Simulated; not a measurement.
System: CaPb₃Se₄, space group C2/m (No. 12), 8 atoms in the cell, NaCu3O4-1 type type.

```yaml
crystal:
  lattice:
    - [4.27464, 0.08688, -0.46560]
    - [-0.02552, 7.38870, 1.14408]
    - [-1.35781, -2.36389, 6.95653]
  atoms:
    - { symbol: Ca, position: [0.50390, 0.99869, 0.99752] }
    - { symbol: Pb, position: [0.75361, 0.75063, 0.49692] }
    - { symbol: Pb, position: [0.25418, 0.24674, 0.49810] }
    - { symbol: Pb, position: [0.00390, 0.49869, 0.99751] }
    - { symbol: Se, position: [0.38083, 0.63320, 0.75137] }
    - { symbol: Se, position: [0.88410, 0.11698, 0.75793] }
    - { symbol: Se, position: [0.12369, 0.88040, 0.23711] }
    - { symbol: Se, position: [0.62697, 0.36418, 0.24367] }
```

Method: DFT, r2SCAN+rVV10, plane waves, PAW, no spin polarisation, 8×4×8 k mesh, 500 eV cutoff.

What does the calculation give for the electronic structure?

There is a gap; over the k points computed it is 1.36 eV (indirect; the smallest direct gap is 1.47 eV). The upper group of valence states starts about 4.6 eV under the valence-band top, with a gap beneath it; it holds about 24 electrons a cell. Within the window shown, the tallest peak of the filled states lies 1.6 eV under the valence-band top, at about 9.5 states per eV and cell.

Spin-orbit coupling is left out, which matters for Pb.

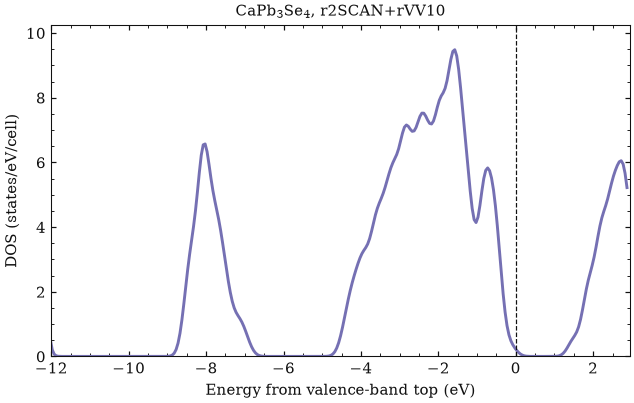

Density of states. Energies are counted from the top of the valence band. The curve is built from the levels of the k mesh with Gaussians 0.3 eV wide, which also blur the band edges.

Cost: the r2SCAN+rVV10 single point behind this (8 atoms in its input) took 95 s of wall time on 4 threads of Arm Neoverse V1. Command: `dft run input.yaml --threads 4 --pin off --max-ram 4608MiB --backend cpu --events-out ev --progress --plain --runs-dir out`. The host was shared, so the time is rough. The program was a development build.
